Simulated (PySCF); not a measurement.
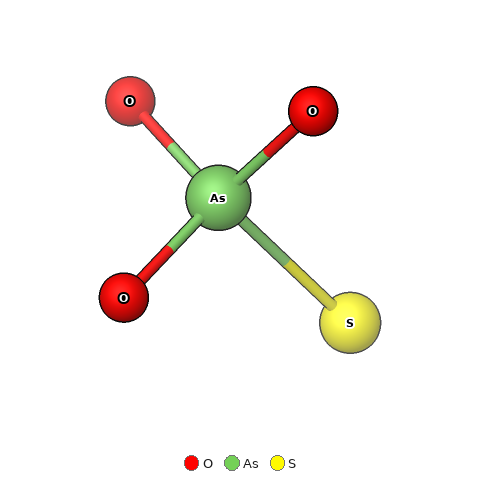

Structure of AsSO₃³⁻ (monothioarsenate(V) anion), SMILES [O-][As]([O-])([O-])=S.

Kohn-Sham orbital energies near the frontier, PBE0/def2-SVPD (IEF-PCM methanol), PySCF, at a PBE0-D3(BJ)/def2-SVP geometry (no frequency check); empty levels in grey, levels within 0.03 eV side by side.

Question: Where do the frontier orbitals lie?

Answer: HOMO at −5.09 eV, LUMO at 0.48 eV, 5.57 eV apart.

Question: Is the HOMO or the LUMO degenerate, or nearly so?

Answer: The HOMO is one of 2 levels that coincide within 0.005 eV and the LUMO stands alone.

Question: List the levels.

Answer:
```
orbital  energy (eV)
   LUMO         0.48
   HOMO        −5.09
 HOMO−1        −5.09
```

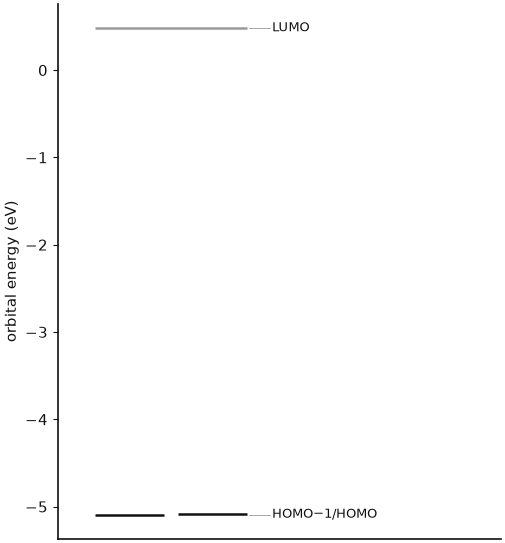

Note: empty levels above zero depend strongly on the basis.

The TDDFT PBE0/def2-SVPD run behind this (5 atoms in its input) took 7.7 s (wall time) on one thread of Arm Neoverse V2, with a peak memory of 0.65 GiB. The host was shared, so the time is rough.
